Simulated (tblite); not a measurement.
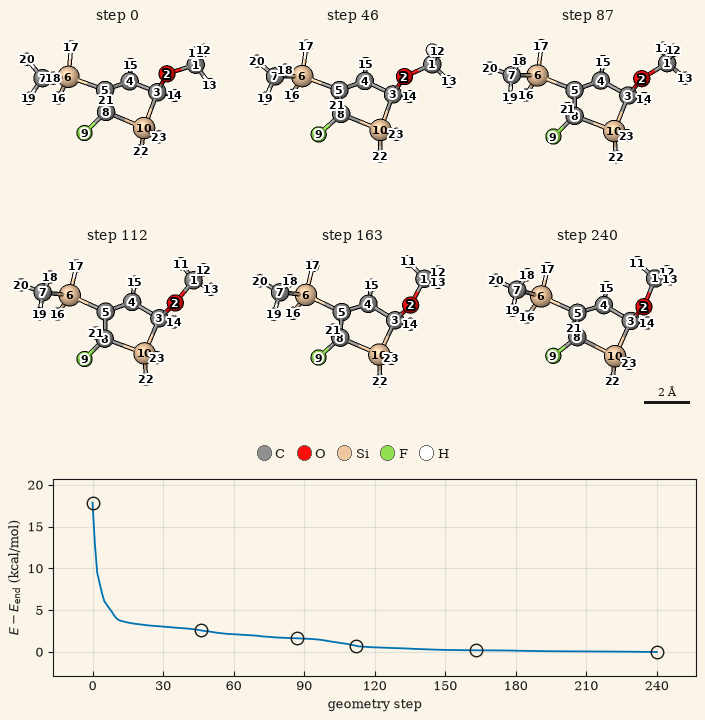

Frames of a relaxation of C6H13FOSi2, marked on the history of the run. The picture is a ball-and-stick view, seen at a tilt.

Level of theory: GFN2-xTB geometry optimisation, gas phase in tblite 0.8.0. 

> What happens along the run?

The atom that moves furthest after the best rigid fit is H11 (1.63 Å). By element the largest moves are H 1.63 Å, O 0.67 Å, C 0.56 Å, Si 0.37 Å, F 0.31 Å. Some distances before and after: C4–C5 1.272 → 1.330 Å, C4–H15 1.136 → 1.080 Å, C3–Si10 1.862 → 1.916 Å, C3–C4 1.456 → 1.506 Å. Among the angles between lasting bonds that change: O2–C3–Si10 110.8° → 102.2°, F9–C8–H21 113.3° → 104.7°, C1–O2–C3 107.9° → 114.6°. Among other motions, torsion angles change about O2–C3 by about 60°, Si6–C7 by about 40°. After 240 geometry steps the energy has fallen by 17.9 kcal/mol. Cost: 4.7 s on 1 thread of Arm Neoverse N1, on a shared host. From step 0 to 46: H18 moves most (0.39 Å), energy −15.3 kcal/mol. From step 46 to 87: H19 moves most (0.53 Å), energy −0.96 kcal/mol. From step 87 to 112: H13 moves most (0.64 Å), energy −0.88 kcal/mol. From step 112 to 163: H11 moves most (0.53 Å), energy −0.55 kcal/mol. From step 163 to 240: H12 moves most (0.36 Å), energy −0.20 kcal/mol.
